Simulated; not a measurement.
# How the atoms sit in SnBr₂

SnBr₂ in the tetragonal space group I4₁/amd, a = 7.452 Å and c = 15.756 Å. The picture shows the structure after relaxing cell and atoms with PBE.

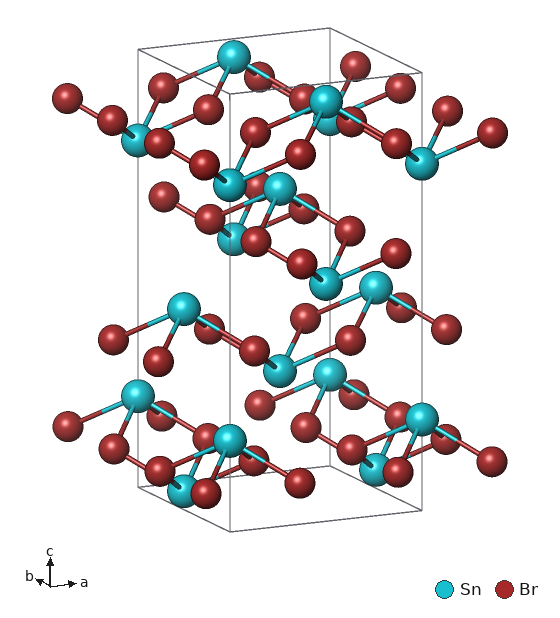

Thin lines mark the conventional cell. Atoms beyond the cell are drawn where they complete the neighbours of those inside.

Around each Sn lie four Br, 2.92 Å away. Each Br is bound to two Sn. The bonds drawn link the atoms into chains.

With 8 formula units in a cell of 874.8 Å³ the density is 4.23 g/cm³. This arrangement was built for the calculation; it isn't taken from a measured crystal.

Cost of the run (cell relaxation, PBE, SnBr2, 12 atoms, k-mesh 4×4×4, cutoff 420 eV): 56 s of wall time on 4 threads of Arm Neoverse V1, shared host.
